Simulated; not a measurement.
**Thickness series of a Ag/MgO/Au junction**

How fast does the current through Ag/MgO/Au fall with each added layer? The lower electrode is Ag fcc(001), the upper one Au fcc(001); the barrier is MgO rock salt(001) (non-polar). In the first transport cell, after relaxation, the nearest pair of electrode and barrier is Ag–O at 2.54 Å, along the normal, at the lower face and Au–Mg at 3.16 Å, along the normal, at the upper one. All share a net of side 3.005 Å, which strains the lower electrode by +2.4 %, the upper one by +2.2 % and the barrier by +0.0 %, against typed lattice constants near PBE's. The first steps treat the bulk electrodes alone.

Program: an electronic-structure code. Level of theory: PBE DFT, plane waves, PAW files, in the first sound run; inputs show where later runs differ. Results are calculated unless marked as measured.

## (1) Set-up

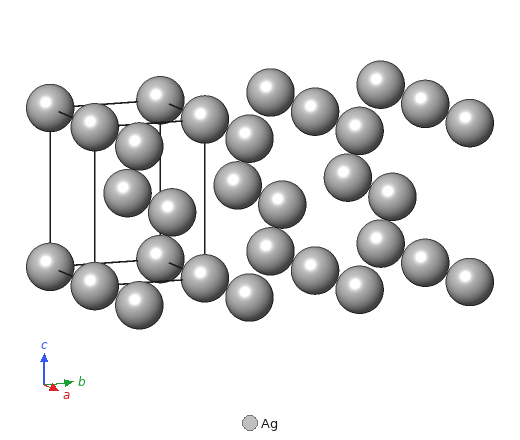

The starting structure, seen slightly off an axis (silver light grey). 2×3×1 cells are drawn. Some periodic images of atoms are drawn too.

## (2) Layer spacing of the electrode, electrode Ag fcc(001)

The electrode is held to the junction's net and relaxed along the normal; its spacing is used for the ideal lead layers.

The input, input.yaml:

```yaml
crystal:
  lattice:
    - [3.005, 0.0, 0.0]
    - [0.0, 3.005, 0.0]
    - [0.0, 0.0, 4.0802017715]
  atoms:
    - { symbol: Ag, position: [0.0, 0.0, 0.0] }
    - { symbol: Ag, position: [0.5, 0.5, 0.5] }
kpoints:
  mp_grid: { grid: [12, 12, 8] }
scf:
  occupations: { method: fermi_dirac, width: 0.1 }
  max_iter: 150
hamiltonian:
  xc: pbe
relax:
  f_tol: 0.01
  max_steps: 40
  cell: { fix: [a, b, angles] }
```

Started as:

```sh
> dft run input.yaml --threads 4 --pin off --max-ram 12288MiB --backend cpu --events-out ev --progress --plain --runs-dir out
```

Numbers of over 12 decimals in the logs are rounded to 6 here.

The log of the run:

```text
Engine: dft, x86_64-unknown-linux-gnu
Pseudopotentials: kind: paw
Pseudopotential: Ag, paw, valence charge 19, recommended cutoff 420 eV (normal), Ag.paw
Functional definition: PBE
  parameter kappa = 0.804
  parameter beta = 0.066725
  exchange = pbe_x(kappa = kappa, mu = beta*pi^2/3)
  correlation = pbe_c(beta = beta)
Crystal: 2 atoms, lattice volume = 36.844 Å³
Basis set: ecut = 420 eV, 709 PW (Γ), exchange–correlation on 48×48×60 points (8 copies of the dense FFT grid, shifted against one another)
Bands: 23, of which v1, the nominal top of the filled ones, is band 19 counted from 1 (18 counted from 0)
Symmetry: 32 space group operations
Space group: I4/mmm (ITA 139), of the structure as read, at distance tolerance 3.3e-5 Å
k-points: 140 of 1152
Non-local potential: Ag, projectors of the file, l = 0: 3, l = 1: 2, l = 2: 2, l = 3: 1
PAW form: soft (Blöchl's): semilocal exchange-correlation on the pseudo side does not see the compensation charge
PAW one-centre angular grid: Ag, 590 points (default); XC on 64 Gauss nodes
Initial density: superposition of atomic densities (neutral atoms: chi_scale 0, normalization atom), corrected by the library's trained network
Initial wavefunctions: pseudopotential atomic-orbital guess
Functional: x = pbe(κ = 0.804, μ = 0.219515), c = pbe(β = 0.066725)
SCF iter   1: F=—  HF=-15181.104374 eV  |F-HF|=—  |Δ(HF+E_count)|=         —  Δρ=9.03e-4  dr2=9.95e-5  ethr=1.77e-3  ⟨swp⟩=4.6  Hψ=11776  notcnv=0
preconditioner: auto → Kerker (q_TF=auto, 2.742 Å⁻¹)  [metal: Δε(μ)=0.100 eV  Ē_g=10.669 eV  σ=0.100 eV  W_gap=0.24  n_scr=14 (ndim 8)  ℏωp=28.7 eV  f_vac=0.000  D(μ)=0.51/eV (n_scr^D=2)]
SCF iter   2: F=—  HF=-15181.105069 eV  |F-HF|=—  |Δ(HF+E_count)|=   6.96e-4  Δρ=4.50e-4  dr2=1.46e-5  ethr=2.62e-7  ⟨swp⟩=2.6  Hψ=7423  notcnv=0
SCF iter   3: F=—  HF=-15181.105131 eV  |F-HF|=—  |Δ(HF+E_count)|=   6.18e-5  Δρ=1.32e-4  dr2=1.38e-6  ethr=3.83e-8  ⟨swp⟩=2.0  Hψ=4765  notcnv=0
iter 4 did not close the SCF: its close was put off for the readings that it lacked (scf_convergence_deferred on its scf_iter line)
SCF iter   4: F=-15181.105138 eV  HF=-15181.105138 eV  |F-HF|=5.58e-8  |Δ(HF+E_count)|=   6.71e-6  Δρ=1.61e-5  dr2=4.56e-8  ethr=3.64e-9  ⟨swp⟩=2.0  Hψ=4790  notcnv=0
iter 5 did not close the SCF: its close was put off for the readings that it lacked (scf_convergence_deferred on its scf_iter line)
SCF iter   5: F=-15181.105138 eV  HF=-15181.105138 eV  |F-HF|=1.95e-10  |Δ(HF+E_count)|=   6.25e-8  Δρ=3.05e-6  dr2=3.33e-9  ethr=1.20e-10  ⟨swp⟩=2.2  Hψ=5104  notcnv=0
SCF iter   6: F=-15181.105138 eV  HF=-15181.105138 eV  |F-HF|=3.82e-11  |Δ(HF+E_count)|=  8.79e-10  Δρ=6.17e-7  dr2=1.26e-10  ethr=8.76e-12  ⟨swp⟩=1.5  Hψ=8463  notcnv=0
SCF 1 converged in 6 iterations: F = -15181.105138 eV  dr2 = 1.26e-10
  greatest PAW one-centre occupation: 1.000 electrons in one spin orbital (limit 2), on the Ag atom at site 1 (counted from 0), in its partial waves of l = 0
relax step   1: F+E_penalty+E_count = -15181.10513807 eV  Δ(F+E_penalty+E_count) = +0.000e0 eV  max|allowed force component| = 2.007e-29 eV/Å  Δτ_max = 0.0000 Å  P = -2.662 GPa  Ω = 36.844 Å³  fix = [a, b, alpha, beta, gamma]  reactions: a -2.869, b -2.869 GPa  (6 SCF iters, dr2 threshold 1.00e-7 eV, accepted)
Crystal: 2 atoms, lattice volume = 36.019 Å³
Basis set: ecut = 420 eV, 693 PW (Γ), exchange–correlation on 48×48×60 points (8 copies of the dense FFT grid, shifted against one another)
Initial density: handed on by an earlier stage of this run
Initial wavefunctions: those handed on with the density
iter 1 solved again at ethr=5.59e-6 eV; its pass at ethr=3.10e-3 eV (dr2=2.13e-3 eV) is discarded
SCF iter   1: F=—  HF=-15181.112054 eV  |F-HF|=—  |Δ(HF+E_count)|=         —  Δρ=2.27e-3  dr2=2.02e-3  ethr=5.59e-6  ⟨swp⟩=1.1  Hψ=16375  notcnv=0
preconditioner: auto → Kerker (q_TF=auto, 2.753 Å⁻¹)  [metal: Δε(μ)=0.147 eV  Ē_g=10.812 eV  σ=0.100 eV  W_gap=0.33  n_scr=14 (ndim 8)  ℏωp=29.0 eV  f_vac=0.000  D(μ)=0.48/eV (n_scr^D=0)]
SCF iter   2: F=—  HF=-15181.111565 eV  |F-HF|=—  |Δ(HF+E_count)|=   4.90e-4  Δρ=9.24e-4  dr2=2.90e-4  ethr=5.32e-6  ⟨swp⟩=2.7  Hψ=4918  notcnv=0
SCF iter   3: F=—  HF=-15181.111499 eV  |F-HF|=—  |Δ(HF+E_count)|=   6.56e-5  Δρ=3.97e-4  dr2=4.18e-5  ethr=7.63e-7  ⟨swp⟩=1.8  Hψ=3946  notcnv=0
SCF iter   4: F=—  HF=-15181.111483 eV  |F-HF|=—  |Δ(HF+E_count)|=   1.65e-5  Δρ=6.87e-5  dr2=9.68e-7  ethr=1.10e-7  ⟨swp⟩=2.6  Hψ=5852  notcnv=0
SCF iter   5: F=-15181.111483 eV  HF=-15181.111483 eV  |F-HF|=1.49e-8  |Δ(HF+E_count)|=   4.96e-7  Δρ=1.73e-5  dr2=9.02e-8  ethr=5.26e-10  ⟨swp⟩=4.0  Hψ=10600  notcnv=0
SCF 2 converged in 5 iterations: F = -15181.111483 eV  dr2 = 9.02e-8
relax step   2: F+E_penalty+E_count = -15181.11148316 eV  Δ(F+E_penalty+E_count) = -6.345e-3 eV  max|allowed force component| = 1.893e-29 eV/Å  Δτ_max = 0.0000 Å  P = -0.797 GPa  Ω = 36.019 Å³  energy of the carried Pulay correction = +3.250e-4 eV  fix = [a, b, alpha, beta, gamma]  reactions: a -1.175, b -1.175 GPa  (5 SCF iters, dr2 threshold 2.00e-7 eV, accepted)
Basis set: ecut = 420 eV, 693 PW (Γ), exchange–correlation on 48×48×54 points (8 copies of the dense FFT grid, shifted against one another)
Initial wavefunctions: pseudopotential atomic-orbital guess (no wavefunctions were taken with the density)
iter 1 solved again at ethr=1.77e-9 eV; its pass at ethr=3.10e-3 eV (dr2=6.72e-7 eV) is discarded
SCF iter   1: F=—  HF=-15181.111134 eV  |F-HF|=—  |Δ(HF+E_count)|=         —  Δρ=7.46e-5  dr2=3.51e-7  ethr=1.77e-9  ⟨swp⟩=4.1  Hψ=22056  notcnv=0
preconditioner: auto → Kerker (q_TF=auto, 2.753 Å⁻¹)  [metal: Δε(μ)=0.143 eV  Ē_g=10.830 eV  σ=0.100 eV  W_gap=0.32  n_scr=14 (ndim 8)  ℏωp=29.0 eV  f_vac=0.000  D(μ)=0.48/eV (n_scr^D=0)]
SCF iter   2: F=—  HF=-15181.111132 eV  |F-HF|=—  |Δ(HF+E_count)|=   1.49e-6  Δρ=3.96e-5  dr2=1.31e-7  ethr=9.23e-10  ⟨swp⟩=2.0  Hψ=5886  notcnv=0
SCF iter   3: F=—  HF=-15181.111132 eV  |F-HF|=—  |Δ(HF+E_count)|=   1.38e-7  Δρ=6.93e-6  dr2=8.18e-9  ethr=3.45e-10  ⟨swp⟩=2.0  Hψ=4619  notcnv=0
SCF iter   4: F=—  HF=-15181.111132 eV  |F-HF|=—  |Δ(HF+E_count)|=   3.44e-9  Δρ=2.34e-6  dr2=1.69e-9  ethr=2.15e-11  ⟨swp⟩=2.8  Hψ=6106  notcnv=0
SCF iter   5: F=—  HF=-15181.111132 eV  |F-HF|=—  |Δ(HF+E_count)|=  6.98e-10  Δρ=4.86e-7  dr2=7.07e-11  ethr=4.46e-12  ⟨swp⟩=2.4  Hψ=4564  notcnv=0
SCF iter   6: F=-15181.111132 eV  HF=-15181.111132 eV  |F-HF|=1.82e-12  |Δ(HF+E_count)|=  1.82e-11  Δρ=8.19e-8  dr2=1.48e-12  ethr=1.00e-12  ⟨swp⟩=5.0  Hψ=13187  notcnv=0
SCF 3 converged in 6 iterations: F = -15181.111132 eV  dr2 = 1.48e-12
relax step   3: F+E_penalty+E_count = -15181.11113227 eV  Δ(F+E_penalty+E_count) = +3.509e-4 eV  max|allowed force component| = 8.283e-30 eV/Å  Δτ_max = 0.0000 Å  P = -0.792 GPa  Ω = 36.019 Å³  fix = [a, b, alpha, beta, gamma]  reactions: a -1.171, b -1.171 GPa  stress off target by 3.41e-2 GPa on what of the cell is left free  SCF on the basis re-selected at this cell (its energy is not comparable with the rows above)  (6 SCF iters)
basis re-selected at this cell: Δ(F+E_penalty+E_count) = +3.509e-4 eV, ΔP = +0.005 GPa vs the last step (what re-selecting the basis moved, of the pressure what is left beyond the Pulay correction that the steps carried, after the strain that the cell walked since its last selection, with what the two solves' SCF thresholds leave and, on support functions, any second-order correction that the steps lacked; it is no measure of the basis error at this ecutwfc). The dense FFT grid was sized anew with the basis: this SCF ran on 24×24×27 points, the steps before it on 24×24×30, so part of this shift can come from that change (see relax.cell in the input reference). [rest of the remark cut]
SCF converged after 6 iterations
Free energy (F): -15181.111132 eV
Harris-Foulkes:  -15181.111132 eV  (|F-HF|=1.82e-12)
Internal energy: -15181.094983 eV  (E = F + TS)
E sigma→0 (E₀):  -15181.103057 eV
Entropy (-TS):   -0.016150 eV (-8.075 meV/atom)
Fermi energy:    16.199173 eV
--- Per-component energies (eV) ---
  E_band       = -508.267693
  E_kinetic    = 1053.735740
  E_local      = -4557.945138  (includes V_loc(G=0)·N_el)
  E_nonlocal   = 160.149620
  E_hartree    = 2064.059978
  E_xc         = -369.303219
  E_vxc        = -469.194908  (∫ρ·V_xc dr)
  E_paw        = -7804.083976  (= ΣΔE_a)
  E_vpaw       = -823.133653  (= ΣTr[D̂ρ^β])
  E_aug_tail   = 0.000632  (compensation charges beyond the density's cutoff)
  E_ewald      = -5727.708621
  E_smearing   = -0.016150  (= −TS)
  E_closure    = -0.000000  (closes the sum)
  Σ components = -15181.111132   (vs F -15181.111132, Δ=0.00e0)
--- Forces (eV/Å), atoms counted from 1 ---
  atom   1  Ag     0.00000000     0.00000000     0.00000000
  atom   2  Ag     0.00000000     0.00000000     0.00000000
  max |Σ_I F_I| component: 9.55e-29 eV/Å
--- Stress (GPa, compression-positive) ---
       -1.170974      -0.000000       0.000000
       -0.000000      -1.170974       0.000000
        0.000000       0.000000      -0.034135
  P = ⅓ Tr σ = -0.7920 GPa (-7.920 kbar)
--- Relaxed structure (2 steps of the walk, 2 accepted, 1 SCFs on fresh bases) ---
  F+E_penalty+E_count = -15181.11113227 eV   max|allowed force component| = 8.283e-30 eV/Å   (the final SCF, on the basis selected at the relaxed cell)
  cell:  # Å, volume = 36.0189 Å³
    - [3.005, 0, 0]
    - [0, 3.005, 0]
    - [0, 0, 3.988796]
  atoms:
    - { symbol: Ag, position: [0.0, 0.0, 0.0] }
    - { symbol: Ag, position: [0.500000, 0.500000, 0.5] }
```

Run time: 4 s. Hardware: 4 threads of AMD EPYC 7R43, shared host; peak memory 0.47 GiB; 11 s of CPU time.

Relaxation path:

| step | energy less that of the first step (eV) | largest force component (eV/Å) | pressure (GPa) | volume (Å³) |
| --- | --- | --- | --- | --- |
| 1 | 0.0000 | 0.0000 | -2.66 | 36.84 |
| 2 | -0.0063 | 0.0000 | -0.80 | 36.02 |
| 3* | -0.0060 | 0.0000 | -0.79 | 36.02 |

Relaxation steps marked * repeat the geometry before them on a plane-wave basis chosen anew for their cell, so energy and pressure can jump there.

The run keeps the 32 symmetry operations that it works with, so distortions that break them were not tested.

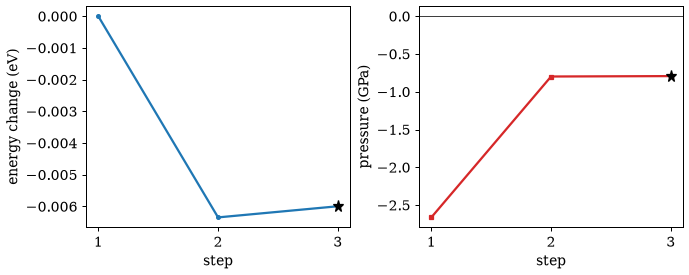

Energy and pressure along the relaxation. Stars mark steps on a basis chosen anew.

| conventional cell, symmetrised | before | after | change |
| --- | --- | --- | --- |
| a (Å) | 3.005 | 3.005 | +0.0 % |
| b (Å) | 3.005 | 3.005 | +0.0 % |
| c (Å) | 4.080 | 3.989 | -2.2 % |
| volume (Å³/atom) | 18.42 | 18.01 | -2.2 % |

Final coordinates:

```xyz
2
Lattice="3.0050 0.0000 0.0000 0.0000 3.0050 0.0000 0.0000 0.0000 3.9888" Properties=species:S:1:pos:R:3 pbc="T T T"
Ag    0.0000    0.0000    0.0000
Ag    1.5025    1.5025    1.9944
```

Numbers from this step:

```
free energy  : -15181.1111 eV
Fermi energy : 16.20 eV
pressure     : -0.7920 GPa
```

The cell shrank by 2.2 % in volume.

## (3) Layer spacing of the electrode, electrode Au fcc(001)

System of this step: Au. It takes space group I4/mmm (No. 139, tetragonal). Conventional cell: a = 3.005 Å, b = 3.005 Å, c = 4.097 Å, α = 90.00°, β = 90.00°, γ = 90.00°. Nearest to Au lie 12 Au at 2.95 to 3.00 Å.

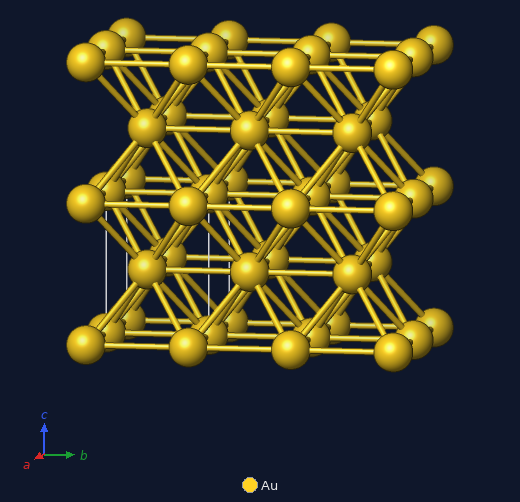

The cell of this step (gold yellow). 2×3×2 cells are drawn. Some periodic images of atoms are drawn too.

The electrode is held to the junction's net and relaxed along the normal; its spacing is used for the ideal lead layers.

input.yaml, the sections that differ from step 2:

```yaml
crystal:
  lattice:
    - [3.005, 0.0, 0.0]
    - [0.0, 3.005, 0.0]
    - [0.0, 0.0, 4.0972017715]
  atoms:
    - { symbol: Au, position: [0.0, 0.0, 0.0] }
    - { symbol: Au, position: [0.5, 0.5, 0.5] }
# kpoints, scf, hamiltonian, relax: as in step 2
```

The log of the run:

```text
[...]
Crystal: 2 atoms, lattice volume = 36.998 Å³
Basis set: ecut = 420 eV, 709 PW (Γ), exchange–correlation on 48×48×60 points (8 copies of the dense FFT grid, shifted against one another)
Bands: 23, of which v1, the nominal top of the filled ones, is band 19 counted from 1 (18 counted from 0)
Symmetry: 32 space group operations
[...]
k-points: 140 of 1152
[...]
SCF iter   1: F=—  HF=-26298.651205 eV  |F-HF|=—  |Δ(HF+E_count)|=         —  Δρ=1.51e-3  dr2=1.46e-4  ethr=1.77e-3  ⟨swp⟩=4.7  Hψ=11919  notcnv=0
[...]
SCF iter   6: F=-26298.652631 eV  HF=-26298.652631 eV  |F-HF|=2.15e-10  |Δ(HF+E_count)|=   4.22e-9  Δρ=8.88e-7  dr2=1.08e-10  ethr=2.26e-11  ⟨swp⟩=2.0  Hψ=9600  notcnv=0
SCF 1 converged in 6 iterations: F = -26298.652631 eV  dr2 = 1.08e-10
[...]
relax step   1: F+E_penalty+E_count = -26298.65263128 eV  Δ(F+E_penalty+E_count) = +0.000e0 eV  max|allowed force component| = 7.060e-29 eV/Å  Δτ_max = 0.0000 Å  P = -3.672 GPa  Ω = 36.998 Å³  fix = [a, b, alpha, beta, gamma]  reactions: a -3.623, b -3.623 GPa  (6 SCF iters, dr2 threshold 1.00e-7 eV, accepted)
Crystal: 2 atoms, lattice volume = 35.606 Å³
Basis set: ecut = 420 eV, 669 PW (Γ), exchange–correlation on 48×48×60 points (8 copies of the dense FFT grid, shifted against one another)
[...]
SCF iter   5: F=-26298.661306 eV  HF=-26298.661306 eV  |F-HF|=2.61e-8  |Δ(HF+E_count)|=   5.39e-7  Δρ=1.70e-5  dr2=9.98e-8  ethr=5.26e-10  ⟨swp⟩=4.0  Hψ=10744  notcnv=0
SCF 2 converged in 5 iterations: F = -26298.661306 eV  dr2 = 9.98e-8
relax step   2: F+E_penalty+E_count = -26298.66130574 eV  Δ(F+E_penalty+E_count) = -8.674e-3 eV  max|allowed force component| = 6.705e-30 eV/Å  Δτ_max = 0.0000 Å  P = +1.473 GPa  Ω = 35.606 Å³  energy of the carried Pulay correction = +4.483e-4 eV  fix = [a, b, alpha, beta, gamma]  reactions: a +1.137, b +1.137 GPa  (5 SCF iters, dr2 threshold 2.00e-7 eV, accepted)
Crystal: 2 atoms, lattice volume = 36.111 Å³
Basis set: ecut = 420 eV, 693 PW (Γ), exchange–correlation on 48×48×60 points (8 copies of the dense FFT grid, shifted against one another)
[...]
SCF iter   4: F=-26298.664181 eV  HF=-26298.664181 eV  |F-HF|=6.46e-8  |Δ(HF+E_count)|=   8.58e-7  Δρ=2.57e-5  dr2=1.24e-7  ethr=5.26e-10  ⟨swp⟩=3.0  Hψ=13457  notcnv=0
SCF 3 converged in 4 iterations: F = -26298.664181 eV  dr2 = 1.24e-7
relax step   3: F+E_penalty+E_count = -26298.66418108 eV  Δ(F+E_penalty+E_count) = -2.875e-3 eV  max|allowed force component| = 8.480e-30 eV/Å  Δτ_max = 0.0000 Å  P = -0.565 GPa  Ω = 36.111 Å³  energy of the carried Pulay correction = +2.837e-4 eV  fix = [a, b, alpha, beta, gamma]  reactions: a -0.754, b -0.754 GPa  (4 SCF iters, dr2 threshold 2.00e-7 eV, accepted)
[...]
relax step   4: F+E_penalty+E_count = -26298.66421862 eV  Δ(F+E_penalty+E_count) = -3.754e-5 eV  max|allowed force component| = 2.130e-29 eV/Å  Δτ_max = 0.0000 Å  P = -0.407 GPa  Ω = 36.070 Å³  energy of the carried Pulay correction = +2.970e-4 eV  fix = [a, b, alpha, beta, gamma]  reactions: a -0.608, b -0.608 GPa  (3 SCF iters, dr2 threshold 8.62e-8 eV, accepted)
Basis set: ecut = 420 eV, 693 PW (Γ), exchange–correlation on 48×48×54 points (8 copies of the dense FFT grid, shifted against one another)
[...]
SCF iter   5: F=-26298.663899 eV  HF=-26298.663899 eV  |F-HF|=1.82e-11  |Δ(HF+E_count)|=  6.18e-11  Δρ=9.24e-8  dr2=2.61e-12  ethr=1.00e-12  ⟨swp⟩=5.0  Hψ=13290  notcnv=0
SCF 5 converged in 5 iterations: F = -26298.663899 eV  dr2 = 2.61e-12
relax step   5: F+E_penalty+E_count = -26298.66389859 eV  Δ(F+E_penalty+E_count) = +3.200e-4 eV  max|allowed force component| = 2.445e-29 eV/Å  Δτ_max = 0.0000 Å  P = -0.403 GPa  Ω = 36.070 Å³  fix = [a, b, alpha, beta, gamma]  reactions: a -0.605, b -0.605 GPa  stress off target by 6.67e-4 GPa on what of the cell is left free  SCF on the basis re-selected at this cell (its energy is not comparable with the rows above)  (5 SCF iters)
[...]
SCF converged after 5 iterations
Free energy (F): -26298.663899 eV
[...]
Internal energy: -26298.648380 eV  (E = F + TS)
E sigma→0 (E₀):  -26298.656139 eV
Entropy (-TS):   -0.015519 eV (-7.759 meV/atom)
Fermi energy:    19.119867 eV
[...]
--- Stress (GPa, compression-positive) ---
       -0.604556      -0.000000       0.000000
       -0.000000      -0.604556       0.000000
        0.000000       0.000000       0.000667
  P = ⅓ Tr σ = -0.4028 GPa (-4.028 kbar)
--- Relaxed structure (4 steps of the walk, 4 accepted, 1 SCFs on fresh bases) ---
[...]
cell:  # Å, volume = 36.0702 Å³
    - [3.005, 0, 0]
    - [0, 3.005, 0]
    - [0, 0, 3.994472]
  atoms:
    - { symbol: Au, position: [0.0, 0.0, 0.0] }
    - { symbol: Au, position: [0.500000, 0.500000, 0.5] }
```

Wall time 4.1 s (4 threads); peak memory 0.47 GiB.

Relaxation path:

| step | energy less that of the first step (eV) | largest force component (eV/Å) | pressure (GPa) | volume (Å³) |
| --- | --- | --- | --- | --- |
| 1 | 0.0000 | 0.0000 | -3.67 | 37.00 |
| 2 | -0.0087 | 0.0000 | 1.47 | 35.61 |
| 3 | -0.0115 | 0.0000 | -0.56 | 36.11 |
| 4 | -0.0116 | 0.0000 | -0.41 | 36.07 |
| 5* | -0.0113 | 0.0000 | -0.40 | 36.07 |

Relaxation steps marked * repeat the geometry before them on a plane-wave basis chosen anew for their cell, so energy and pressure can jump there.

Forces are held to the 32 operations that the run works with; a distortion that breaks them can't arise in this run.

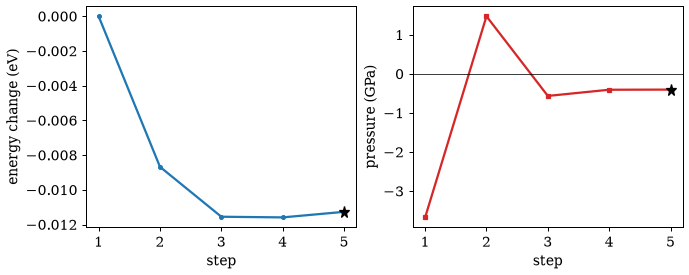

Energy and pressure along the relaxation. Stars mark steps on a basis chosen anew.

| conventional cell, symmetrised | before | after | change |
| --- | --- | --- | --- |
| a (Å) | 3.005 | 3.005 | +0.0 % |
| b (Å) | 3.005 | 3.005 | +0.0 % |
| c (Å) | 4.097 | 3.994 | -2.5 % |
| volume (Å³/atom) | 18.50 | 18.04 | -2.5 % |

The relaxed structure:

```cif
data_structure
_symmetry_space_group_name_H-M 'P 1'
_symmetry_Int_Tables_number 1
_cell_length_a 3.0050
_cell_length_b 3.0050
_cell_length_c 3.9945
_cell_angle_alpha 90.000
_cell_angle_beta 90.000
_cell_angle_gamma 90.000
_cell_volume 36.07
loop_
_atom_site_label
_atom_site_type_symbol
_atom_site_fract_x
_atom_site_fract_y
_atom_site_fract_z
_atom_site_occupancy
Au1 Au 0.00000 0.00000 0.00000 1
Au2 Au 0.50000 0.50000 0.50000 1
```

Numbers from this step:

| Item | Value |
| --- | --- |
| free energy | -26298.6639 eV |
| Fermi energy | 19.12 eV |
| pressure | -0.4028 GPa |

(Part 1 of 6 ends here.)

[Logs are printed without paths, hosts, clocks, repeated set-up lines and the standing remarks that a program may print on its own settings, such as how far it seeks lower states.]

[Hosts, paths, dates, database ids (printed as entryN), source tags and the programs' standing remarks are cut or masked in the printed files.]
